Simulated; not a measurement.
# Ca3GeMo: a trial structure relaxed

Where does Ca3GeMo go from the start given, cubic perovskite type (Pm-3m, No. 221)?

Program: an electronic-structure code. Level of theory: DFT PBE, scalar-relativistic, plane waves, PAW. These are calculated values, not measurements.

## 1. The structure to begin with

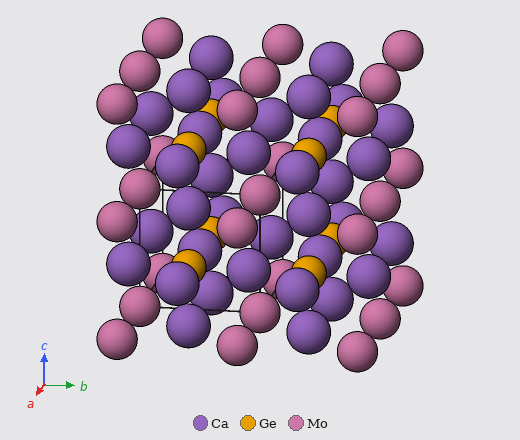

The starting structure, seen slightly off an axis (calcium purple, germanium amber, molybdenum pink). 2×2×2 cells are drawn. Atoms on the faces are drawn again on the opposite ones.

Coordinates:

```xyz
5
Lattice="4.8061 0.0000 0.0000 0.0000 4.8061 0.0000 0.0000 0.0000 4.8061" Properties=species:S:1:pos:R:3 pbc="T T T"
Ca    0.0000    2.4030    2.4030
Ca    2.4030    0.0000    2.4030
Ca    2.4030    2.4030    0.0000
Ge    2.4030    2.4030    2.4030
Mo    0.0000    0.0000    0.0000
```

## 2. Quick check of gap, pressure and forces

input.yaml reads:

```yaml
crystal:
  lattice:
    - [4.8060657587, 0.0, 0.0]
    - [0.0, 4.8060657587, 0.0]
    - [0.0, 0.0, 4.8060657587]
  atoms:
    - { symbol: Ca, position: [0.0, 0.5, 0.5] }
    - { symbol: Ca, position: [0.5, 0.0, 0.5] }
    - { symbol: Ca, position: [0.5, 0.5, 0.0] }
    - { symbol: Ge, position: [0.5, 0.5, 0.5] }
    - { symbol: Mo, position: [0.0, 0.0, 0.0] }
basis:
  ecutwfc: 420
kpoints:
  mp_grid: { grid: [4, 4, 4] }
hamiltonian:
  xc: pbe
scf:
  occupations: { method: gaussian, width: 0.1 }
  lower_state_search: "off"
output:
  forces: true
  stress: true
  eigenvalues: true
```

Launch:

```console
dft run input.yaml --threads 1 --pin off --max-ram 2560MiB --backend cpu --events-out ev --progress --plain --runs-dir out
```

Standard output, shortened:

```text
[...]
SCF converged after 8 iterations
Free energy (F): -14693.610005 eV
[...]
E sigma→0 (E₀):  -14693.591854 eV
Entropy (-TS):   -0.036303 eV (-7.261 meV/atom)
Fermi energy:    10.360708 eV
[...]
--- Forces (eV/Å), atoms counted from 1 ---
  atom   1  Ca     0.00000000     0.00000000     0.00000000
  atom   2  Ca     0.00000000    -0.00000000    -0.00000000
  atom   3  Ca     0.00000000    -0.00000000     0.00000000
  atom   4  Ge     0.00000000     0.00000000    -0.00000000
  atom   5  Mo    -0.00000000     0.00000000     0.00000000
[...]
--- Stress (GPa, compression-positive) ---
       26.342655       0.000000       0.000000
       -0.000000      26.342655       0.000000
        0.000000       0.000000      26.342655
  P = ⅓ Tr σ = 26.3427 GPa (263.427 kbar)
--- Band table (eV; the first three rows and the last of 10) ---
[...]
```

It took 2.9 s on 1 thread of Arm Neoverse V2, shared host; peak memory 0.36 GiB.

From the probe: pressure 26.3 GPa, largest force 0.00 eV/Å, gap on this mesh none (metal). With stress or forces this large, a rough relaxation on a coarse mesh goes ahead of the careful one.

## 3. Rough relaxation on the coarse mesh

input.yaml, as its differences from that of step 2:

```diff
@@ -24 +24,6 @@
   eigenvalues: true
+relax:
+  adjacent_minimum: "off"
+  f_tol: 0.04
+  max_steps: 70
+  cell: { stress_tol: 0.4 }
```

Launch:

```console
dft run input.yaml --threads 1 --pin off --max-ram 2560MiB --backend cpu --events-out ev --progress --plain --runs-dir out
```

Standard output:

```text
Warning: RAYON_NUM_THREADS=1 ignored (pool sized by the plan → 1); use --threads N
Engine: dft, aarch64-unknown-linux-gnu
Pseudopotentials: kind: paw
Pseudopotential: Ca, paw, valence charge 10, recommended cutoff 420 eV (normal), Ca.paw
Pseudopotential: Ge, paw, valence charge 14, recommended cutoff 420 eV (normal), Ge.paw
Pseudopotential: Mo, paw, valence charge 14, recommended cutoff 420 eV (normal), Mo.paw
Functional definition: PBE
  parameter kappa = 0.804
  parameter beta = 0.06672455060314922
  exchange = pbe_x(kappa = kappa, mu = beta*pi^2/3)
  correlation = pbe_c(beta = beta)
Crystal: 5 atoms, lattice volume = 111.012 Å³
Basis set: ecut = 420 eV, 2109 PW (Γ), exchange–correlation on 72×72×72 points (8 copies of the dense FFT grid, shifted against one another)
Bands: 35, of which v1, the nominal top of the filled ones, is band 29 counted from 1 (28 counted from 0)
Symmetry: 48 space group operations
Space group: Pm-3m (ITA 221), of the structure as read, at distance tolerance 4.8e-5 Å
k-points: 10 of 64
Non-local potential: Ca, projectors of the file, l = 0: 3, l = 1: 2, l = 2: 2
Non-local potential: Ge, projectors of the file, l = 0: 2, l = 1: 2, l = 2: 3, l = 3: 1
Non-local potential: Mo, projectors of the file, l = 0: 3, l = 1: 2, l = 2: 2, l = 3: 1
PAW form: soft (Blöchl's): semilocal exchange-correlation on the pseudo side does not see the compensation charge
PAW one-centre angular grid: Ca, 110 points (default); XC on 64 Gauss nodes
PAW one-centre angular grid: Ge, 590 points (default); XC on 64 Gauss nodes
PAW one-centre angular grid: Mo, 590 points (default); XC on 64 Gauss nodes
Initial density: superposition of atomic densities (neutral atoms: chi_scale 0, normalization atom), corrected by the library's trained network
Initial wavefunctions: pseudopotential atomic-orbital guess
Functional: x = pbe(κ = 0.804, μ = 0.2195149727645171), c = pbe(β = 0.06672455060314922)
SCF iter   1: F=—  HF=-14693.608577 eV  |F-HF|=—  |Δ(HF+E_count)|=         —  Δρ=1.95e-3  dr2=6.43e-3  ethr=1.77e-3  ⟨swp⟩=7.6  Hψ=1502  notcnv=0
preconditioner: auto → Kerker (q_TF=auto, 2.449 Å⁻¹)  [metal: Δε(μ)=0.049 eV  Ē_g=3.308 eV  σ=0.100 eV  W_gap=0.26  n_scr=26 (ndim 8)  ℏωp=14.1 eV  f_vac=0.000  D(μ)=7.31/eV (n_scr^D=80)]
SCF iter   2: F=—  HF=-14693.610033 eV  |F-HF|=—  |Δ(HF+E_count)|=   1.46e-3  Δρ=1.36e-3  dr2=4.16e-3  ethr=1.11e-5  ⟨swp⟩=2.4  Hψ=613  notcnv=0
SCF iter   3: F=—  HF=-14693.610018 eV  |F-HF|=—  |Δ(HF+E_count)|=   1.47e-5  Δρ=3.78e-4  dr2=4.75e-4  ethr=7.17e-6  ⟨swp⟩=2.0  Hψ=422  notcnv=0
SCF iter   4: F=—  HF=-14693.609994 eV  |F-HF|=—  |Δ(HF+E_count)|=   2.39e-5  Δρ=1.99e-4  dr2=1.19e-4  ethr=8.19e-7  ⟨swp⟩=1.0  Hψ=347  notcnv=0
SCF iter   5: F=—  HF=-14693.609994 eV  |F-HF|=—  |Δ(HF+E_count)|=   2.11e-7  Δρ=8.76e-5  dr2=1.14e-5  ethr=2.04e-7  ⟨swp⟩=2.0  Hψ=414  notcnv=0
SCF iter   6: F=—  HF=-14693.610005 eV  |F-HF|=—  |Δ(HF+E_count)|=   1.08e-5  Δρ=2.56e-5  dr2=1.19e-6  ethr=1.96e-8  ⟨swp⟩=2.0  Hψ=529  notcnv=0
SCF iter   7: F=—  HF=-14693.610005 eV  |F-HF|=—  |Δ(HF+E_count)|=   1.03e-7  Δρ=1.19e-5  dr2=4.88e-7  ethr=2.06e-9  ⟨swp⟩=2.0  Hψ=420  notcnv=0
SCF iter   8: F=-14693.610005 eV  HF=-14693.610005 eV  |F-HF|=5.67e-8  |Δ(HF+E_count)|=   2.89e-8  Δρ=4.16e-6  dr2=6.54e-8  ethr=1.72e-10  ⟨swp⟩=4.2  Hψ=1228  notcnv=0
SCF 1 converged in 8 iterations: F = -14693.610005 eV  dr2 = 6.54e-8
relax step   1: F+E_penalty+E_count = -14693.61000521 eV  Δ(F+E_penalty+E_count) = +0.000e0 eV  max|allowed force component| = 3.839e-29 eV/Å  Δτ_max = 0.0000 Å  P = +26.343 GPa  Ω = 111.012 Å³  (8 SCF iters, dr2 threshold 1.00e-7 eV, accepted)
Crystal: 5 atoms, lattice volume = 128.052 Å³
Basis set: ecut = 420 eV, 2517 PW (Γ), exchange–correlation on 72×72×72 points (8 copies of the dense FFT grid, shifted against one another)
Initial density: handed on by an earlier stage of this run
Initial wavefunctions: those handed on with the density
SCF iter   1: F=—  HF=-14696.282611 eV  |F-HF|=—  |Δ(HF+E_count)|=         —  Δρ=4.65e-2  dr2=1.02e1  ethr=3.10e-3  ⟨swp⟩=6.8  Hψ=1352  notcnv=0
preconditioner: auto → Kerker (q_TF=auto, 2.391 Å⁻¹)  [metal: Δε(μ)=0.018 eV  Ē_g=3.159 eV  σ=0.100 eV  W_gap=0.10  n_scr=26 (ndim 8)  ℏωp=13.1 eV  f_vac=0.000  D(μ)=9.00/eV (n_scr^D=92)]
SCF iter   2: F=—  HF=-14695.811872 eV  |F-HF|=—  |Δ(HF+E_count)|=   4.71e-1  Δρ=2.21e-2  dr2=2.43e0  ethr=3.10e-3  ⟨swp⟩=2.0  Hψ=471  notcnv=0  defer=3
SCF iter   3: F=—  HF=-14695.658626 eV  |F-HF|=—  |Δ(HF+E_count)|=   1.53e-1  Δρ=3.76e-3  dr2=5.73e-2  ethr=3.10e-3  ⟨swp⟩=1.9  Hψ=370  notcnv=0  defer=3
SCF iter   4: F=—  HF=-14695.658697 eV  |F-HF|=—  |Δ(HF+E_count)|=   7.17e-5  Δρ=1.01e-3  dr2=1.12e-3  ethr=9.87e-5  ⟨swp⟩=2.1  Hψ=540  notcnv=0  defer=2
SCF iter   5: F=—  HF=-14695.658310 eV  |F-HF|=—  |Δ(HF+E_count)|=   3.87e-4  Δρ=4.11e-4  dr2=3.22e-4  ethr=1.94e-6  ⟨swp⟩=2.0  Hψ=562  notcnv=0  defer=2
SCF iter   6: F=—  HF=-14695.658327 eV  |F-HF|=—  |Δ(HF+E_count)|=   1.71e-5  Δρ=1.41e-4  dr2=3.17e-5  ethr=5.55e-7  ⟨swp⟩=2.1  Hψ=570  notcnv=0  defer=1
SCF iter   7: F=—  HF=-14695.658333 eV  |F-HF|=—  |Δ(HF+E_count)|=   5.97e-6  Δρ=2.62e-5  dr2=1.36e-6  ethr=5.46e-8  ⟨swp⟩=1.8  Hψ=380  notcnv=0  defer=1
SCF iter   8: F=-14695.658334 eV  HF=-14695.658334 eV  |F-HF|=4.02e-8  |Δ(HF+E_count)|=   2.64e-7  Δρ=6.67e-6  dr2=9.84e-8  ethr=8.62e-10  ⟨swp⟩=6.3  Hψ=1280  notcnv=0
SCF 2 converged in 8 iterations: F = -14695.658334 eV  dr2 = 9.84e-8
relax step   2: F+E_penalty+E_count = -14695.65833350 eV  Δ(F+E_penalty+E_count) = -2.048e0 eV  max|allowed force component| = 9.756e-30 eV/Å  Δτ_max = 0.0000 Å  P = +13.459 GPa  Ω = 128.052 Å³  energy of the carried Pulay correction = -1.529e-3 eV  (8 SCF iters, dr2 threshold 5.00e-7 eV, accepted)
Crystal: 5 atoms, lattice volume = 146.752 Å³
Basis set: ecut = 420 eV, 2897 PW (Γ), exchange–correlation on 72×72×72 points (8 copies of the dense FFT grid, shifted against one another)
SCF iter   1: F=—  HF=-14697.354246 eV  |F-HF|=—  |Δ(HF+E_count)|=         —  Δρ=4.75e-2  dr2=1.28e1  ethr=3.10e-3  ⟨swp⟩=6.7  Hψ=1416  notcnv=0
preconditioner: auto → Kerker (q_TF=auto, 2.337 Å⁻¹)  [metal: Δε(μ)=0.038 eV  Ē_g=3.000 eV  σ=0.100 eV  W_gap=0.20  n_scr=26 (ndim 8)  ℏωp=12.3 eV  f_vac=0.000  D(μ)=11.90/eV (n_scr^D=146)]
SCF iter   2: F=—  HF=-14696.845845 eV  |F-HF|=—  |Δ(HF+E_count)|=   5.08e-1  Δρ=2.22e-2  dr2=2.90e0  ethr=3.10e-3  ⟨swp⟩=2.0  Hψ=466  notcnv=0  defer=2
SCF iter   3: F=—  HF=-14696.693113 eV  |F-HF|=—  |Δ(HF+E_count)|=   1.53e-1  Δρ=4.91e-3  dr2=1.26e-1  ethr=3.10e-3  ⟨swp⟩=1.8  Hψ=365  notcnv=0  defer=2
SCF iter   4: F=—  HF=-14696.690853 eV  |F-HF|=—  |Δ(HF+E_count)|=   2.26e-3  Δρ=1.01e-3  dr2=1.94e-3  ethr=2.17e-4  ⟨swp⟩=1.6  Hψ=442  notcnv=0  defer=1
SCF iter   5: F=—  HF=-14696.690977 eV  |F-HF|=—  |Δ(HF+E_count)|=   1.24e-4  Δρ=4.95e-4  dr2=4.45e-4  ethr=3.35e-6  ⟨swp⟩=2.0  Hψ=570  notcnv=0  defer=1
SCF iter   6: F=—  HF=-14696.690752 eV  |F-HF|=—  |Δ(HF+E_count)|=   2.25e-4  Δρ=2.34e-4  dr2=1.15e-4  ethr=7.67e-7  ⟨swp⟩=2.0  Hψ=399  notcnv=0  defer=1
SCF iter   7: F=—  HF=-14696.690615 eV  |F-HF|=—  |Δ(HF+E_count)|=   1.37e-4  Δρ=5.33e-5  dr2=6.49e-6  ethr=1.98e-7  ⟨swp⟩=2.1  Hψ=563  notcnv=0  defer=1
SCF iter   8: F=-14696.690615 eV  HF=-14696.690615 eV  |F-HF|=8.57e-9  |Δ(HF+E_count)|=   2.23e-7  Δρ=8.33e-6  dr2=1.29e-7  ethr=8.62e-10  ⟨swp⟩=4.7  Hψ=1635  notcnv=0
SCF 3 converged in 8 iterations: F = -14696.690615 eV  dr2 = 1.29e-7
relax step   3: F+E_penalty+E_count = -14696.69061540 eV  Δ(F+E_penalty+E_count) = -1.032e0 eV  max|allowed force component| = 6.101e-30 eV/Å  Δτ_max = 0.0000 Å  P = +4.962 GPa  Ω = 146.752 Å³  energy of the carried Pulay correction = -2.976e-3 eV  (8 SCF iters, dr2 threshold 5.00e-7 eV, accepted)
[... 12 lines left out ...]
relax step   4: F+E_penalty+E_count = -14696.92832211 eV  Δ(F+E_penalty+E_count) = -2.377e-1 eV  max|allowed force component| = 1.244e-29 eV/Å  Δτ_max = 0.0000 Å  P = +0.846 GPa  Ω = 160.397 Å³  energy of the carried Pulay correction = -3.909e-3 eV  (8 SCF iters, dr2 threshold 5.00e-7 eV, accepted)
[... 12 lines left out ...]
relax step   5: F+E_penalty+E_count = -14696.93683089 eV  Δ(F+E_penalty+E_count) = -8.509e-3 eV  max|allowed force component| = 1.152e-29 eV/Å  Δτ_max = 0.0000 Å  P = +0.054 GPa  Ω = 163.521 Å³  energy of the carried Pulay correction = -4.110e-3 eV  (7 SCF iters, dr2 threshold 5.00e-7 eV, accepted)
[... 13 lines left out ...]
relax step   6: F+E_penalty+E_count = -14696.99987449 eV  Δ(F+E_penalty+E_count) = -6.304e-2 eV  max|allowed force component| = 9.256e-30 eV/Å  Δτ_max = 0.0000 Å  P = +0.784 GPa  Ω = 163.521 Å³  stress off target by 7.84e-1 GPa  SCF on the basis re-selected at this cell (its energy is not comparable with the rows above)  (8 SCF iters)
[... 13 lines left out ...]
relax step   7: F+E_penalty+E_count = -14697.00899012 eV  Δ(F+E_penalty+E_count) = -9.116e-3 eV  max|allowed force component| = 1.809e-29 eV/Å  Δτ_max = 0.0000 Å  P = +0.168 GPa  Ω = 166.697 Å³  energy of the carried Pulay correction = -2.259e-4 eV  (7 SCF iters, dr2 threshold 5.00e-7 eV, accepted)
iter 1 solved again at ethr=1.42e-5 eV; its pass at ethr=3.10e-3 eV (dr2=8.23e-3 eV) is discarded
SCF iter   1: F=—  HF=-14697.007758 eV  |F-HF|=—  |Δ(HF+E_count)|=         —  Δρ=2.73e-4  dr2=3.52e-6  ethr=1.42e-5  ⟨swp⟩=2.0  Hψ=2019  notcnv=0
eigensolver tolerance schedule: the retry pair's looser diagonalisation over-reported the residual by 2336.26 of it (diagonalisation noise at an unbounded share of the residual, at the tolerance the schedule requests for it); recorded, not acted on — ethr = c·dr2/N_el stays at c = 1.0e-1
preconditioner: auto → Kerker (q_TF=auto, 2.288 Å⁻¹)  [metal: Δε(μ)=0.048 eV  Ē_g=2.843 eV  σ=0.100 eV  W_gap=0.26  n_scr=32 (ndim 8)  ℏωp=11.5 eV  f_vac=0.000  D(μ)=11.32/eV (n_scr^D=122)]
SCF iter   2: F=—  HF=-14697.008847 eV  |F-HF|=—  |Δ(HF+E_count)|=   1.09e-3  Δρ=1.38e-4  dr2=8.10e-7  ethr=6.07e-9  ⟨swp⟩=2.7  Hψ=662  notcnv=0
SCF iter   3: F=—  HF=-14697.009174 eV  |F-HF|=—  |Δ(HF+E_count)|=   3.26e-4  Δρ=3.38e-5  dr2=9.21e-8  ethr=1.40e-9  ⟨swp⟩=3.0  Hψ=607  notcnv=0
SCF iter   4: F=—  HF=-14697.009194 eV  |F-HF|=—  |Δ(HF+E_count)|=   2.05e-5  Δρ=3.97e-6  dr2=1.08e-8  ethr=1.59e-10  ⟨swp⟩=2.0  Hψ=544  notcnv=0
iter 5 did not close the SCF: its close was put off for the readings that it lacked (scf_convergence_deferred on its scf_iter line)
SCF iter   5: F=-14697.009194 eV  HF=-14697.009194 eV  |F-HF|=1.04e-10  |Δ(HF+E_count)|=   1.71e-7  Δρ=9.35e-7  dr2=3.14e-9  ethr=1.86e-11  ⟨swp⟩=2.1  Hψ=542  notcnv=0
SCF iter   6: F=-14697.009194 eV  HF=-14697.009194 eV  |F-HF|=3.86e-10  |Δ(HF+E_count)|=  3.11e-10  Δρ=4.19e-7  dr2=6.90e-10  ethr=5.42e-12  ⟨swp⟩=3.3  Hψ=1125  notcnv=0
SCF 8 converged in 6 iterations: F = -14697.009194 eV  dr2 = 6.90e-10
relax step   8: F+E_penalty+E_count = -14697.00919443 eV  Δ(F+E_penalty+E_count) = -2.043e-4 eV  max|allowed force component| = 1.557e-29 eV/Å  Δτ_max = 0.0000 Å  P = +0.166 GPa  Ω = 166.697 Å³  stress off target by 1.66e-1 GPa  SCF on the basis re-selected at this cell (its energy is not comparable with the rows above)  (6 SCF iters)
basis re-selected at this cell: Δ(F+E_penalty+E_count) = -2.043e-4 eV, ΔP = -0.002 GPa vs the last step (what re-selecting the basis moved, of the pressure what is left beyond the Pulay correction that the steps carried, after the strain that the cell walked since its last selection, with what the two solves' SCF thresholds leave and, on support functions, any second-order correction that the steps lacked; it is no measure of the basis error at this ecutwfc). This SCF's stress stands 1.66e-1 GPa from its target on what of the cell is left free (relax.cell.stress_tol is 4.00e-1 GPa) and its largest allowed force component is 1.56e-29 eV/Å (relax.f_tol is 4.00e-2 eV/Å): within both
SCF converged after 6 iterations
Free energy (F): -14697.009194 eV
Harris-Foulkes:  -14697.009194 eV  (|F-HF|=3.86e-10)
Internal energy: -14696.952581 eV  (E = F + TS)
E sigma→0 (E₀):  -14696.980888 eV
Entropy (-TS):   -0.056614 eV (-11.323 meV/atom)
Fermi energy:    6.111995 eV
--- Per-component energies (eV) ---
  E_band       = -878.085878
  E_kinetic    = 1380.929175
  E_local      = -6815.410315  (includes V_loc(G=0)·N_el)
  E_nonlocal   = 756.298656
  E_hartree    = 2623.591078
  E_xc         = -664.277238
  E_vxc        = -798.229366  (∫ρ·V_xc dr)
  E_paw        = -7795.480227  (= ΣΔE_a)
  E_vpaw       = -648.857260  (= ΣTr[D̂ρ^β])
  E_aug_tail   = 0.000352  (compensation charges beyond the density's cutoff)
  E_ewald      = -4182.604062
  E_smearing   = -0.056614  (= −TS)
  E_closure    = -0.000000  (closes the sum)
  Σ components = -14697.009194   (vs F -14697.009194, Δ=0.00e0)
--- Forces (eV/Å), atoms counted from 1 ---
  atom   1  Ca     0.00000000    -0.00000000     0.00000000
  atom   2  Ca     0.00000000     0.00000000    -0.00000000
  atom   3  Ca    -0.00000000    -0.00000000     0.00000000
  atom   4  Ge    -0.00000000    -0.00000000    -0.00000000
  atom   5  Mo     0.00000000     0.00000000    -0.00000000
  max |Σ_I F_I| component: 4.84e-29 eV/Å
--- Stress (GPa, compression-positive) ---
        0.166311      -0.000000      -0.000000
       -0.000000       0.166311       0.000000
       -0.000000       0.000000       0.166311
  P = ⅓ Tr σ = 0.1663 GPa (1.663 kbar)
--- Band table (eV; the first three rows and the last of 10) ---
  k-point 0: bands = ["-54.4687", "-34.7770", "-34.7606", "-34.7606", "-28.5368", "-28.5368", "-28.5368", "-17.3560", "-17.3560", "-17.3276", "-17.3276", "-17.3276", "-15.8636", "-15.8636", "-15.8636", "-15.7982", "-15.7982", "-15.7982", "-15.7478", "-15.7478", "-15.7478", "-2.1183", "3.4995", "5.4155", "5.4155", "5.6274", "5.6274", "5.6274", "5.8984", "5.8984", "5.8984", "8.0726", "8.0726", "8.0726", "8.5832"]
  k-point 1: bands = ["-54.4687", "-34.7749", "-34.7626", "-34.7606", "-28.5368", "-28.5368", "-28.5368", "-17.3752", "-17.3560", "-17.3286", "-17.3286", "-17.3276", "-15.8542", "-15.8542", "-15.8415", "-15.8001", "-15.8001", "-15.7988", "-15.7540", "-15.7540", "-15.7524", "-1.9586", "3.4855", "5.0100", "5.3577", "5.3577", "5.5384", "5.8558", "5.9655", "6.2533", "6.2533", "7.5843", "7.7272", "7.7272", "7.9796"]
  k-point 2: bands = ["-54.4687", "-34.7715", "-34.7657", "-34.7606", "-28.5369", "-28.5367", "-28.5367", "-17.3939", "-17.3560", "-17.3296", "-17.3296", "-17.3276", "-15.8423", "-15.8423", "-15.8174", "-15.8040", "-15.8040", "-15.7995", "-15.7608", "-15.7608", "-15.7595", "-1.7801", "3.2388", "5.2135", "5.2135", "5.5244", "5.6722", "5.7363", "6.0401", "6.3679", "6.5584", "6.5584", "7.3511", "7.3511", "7.8761"]
  k-point 9: bands = ["-54.4687", "-34.7657", "-34.7657", "-34.7657", "-28.5369", "-28.5369", "-28.5369", "-17.4103", "-17.4103", "-17.3316", "-17.3316", "-17.3316", "-15.9395", "-15.8460", "-15.8460", "-15.8460", "-15.7638", "-15.7638", "-15.7638", "-15.6696", "-15.6696", "-1.0812", "3.7971", "3.7971", "3.7971", "5.1579", "6.1493", "6.1493", "6.1493", "6.3322", "6.3322", "6.5701", "6.5701", "6.5701", "9.2279"]
--- Relaxed structure (6 steps of the walk, 6 accepted, 2 SCFs on fresh bases) ---
  F+E_penalty+E_count = -14697.00919443 eV   max|allowed force component| = 1.557e-29 eV/Å   (the final SCF, on the basis selected at the relaxed cell)
  cell:  # Å, volume = 166.6969 Å³
    - [5.503545109484015, 1.1615764977085511e-33, 4.365441207277734e-33]
    - [2.830715782844157e-33, 5.503545109484013, -6.419766481290785e-35]
    - [3.723464559148656e-33, -6.419766481290785e-35, 5.503545109484015]
  atoms:
    - { symbol: Ca, position: [8.390263520131803e-36, 0.4999999999999999, 0.5] }
    - { symbol: Ca, position: [0.5, -8.974659984598717e-37, 0.5] }
    - { symbol: Ca, position: [0.5, 0.4999999999999999, 1.6697041832384482e-37] }
    - { symbol: Ge, position: [0.5, 0.4999999999999999, 0.5] }
    - { symbol: Mo, position: [-6.637074127820398e-36, -2.5802147454544537e-36, 6.261390686184633e-38] }
```

It took 28 s on 1 thread of Arm Neoverse V2, shared host; peak memory 0.42 GiB.

The steps of the relaxation:

| step | E - E(step 1) (eV/cell) | largest force component (eV/Å) | pressure (GPa) | volume (Å³) |
| --- | --- | --- | --- | --- |
| 1 | 0.0000 | 0.0000 | 26.34 | 111.01 |
| 2 | -2.0483 | 0.0000 | 13.46 | 128.05 |
| 3 | -3.0806 | 0.0000 | 4.96 | 146.75 |
| 4 | -3.3183 | 0.0000 | 0.85 | 160.40 |
| 5 | -3.3268 | 0.0000 | 0.05 | 163.52 |
| 6 | -3.3899 | 0.0000 | 0.78 | 163.52 |
| 7 | -3.3990 | 0.0000 | 0.17 | 166.70 |
| 8 | -3.3992 | 0.0000 | 0.17 | 166.70 |

Step 1 is the start. Steps 6, 8 each repeat the geometry before them on a plane-wave basis chosen anew, so the energy can jump there without any move.

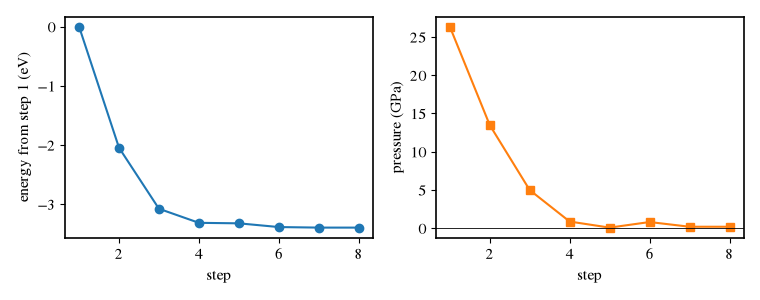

Energy and pressure along the relaxation.

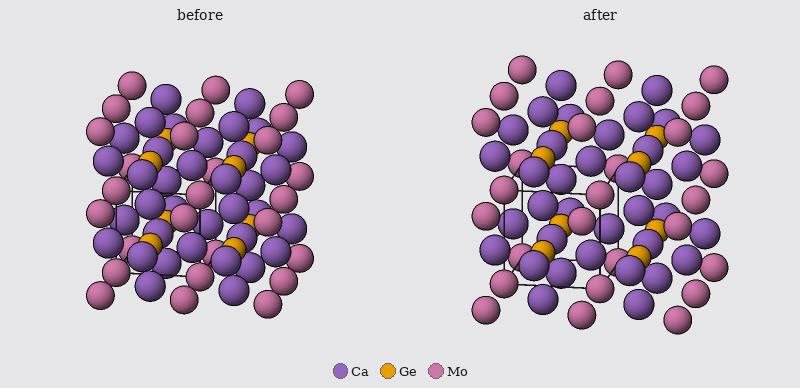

The structure before (left) and after (right) the relaxation, drawn at the same scale.

|  | before | after | change |
| --- | --- | --- | --- |
| a (Å) | 4.806 | 5.504 | +14.5 % |
| b (Å) | 4.806 | 5.504 | +14.5 % |
| c (Å) | 4.806 | 5.504 | +14.5 % |
| volume (Å³/atom) | 22.20 | 33.34 | +50.2 % |
| shortest distance (Å) | 2.403 | 2.752 | +14.5 % |
| space group (0.01 Å) | Pm-3m | Pm-3m | same |

The run keeps the 48 symmetry operations of the start, so it could not have lowered the symmetry.

(Continued in part 2 of 2.)
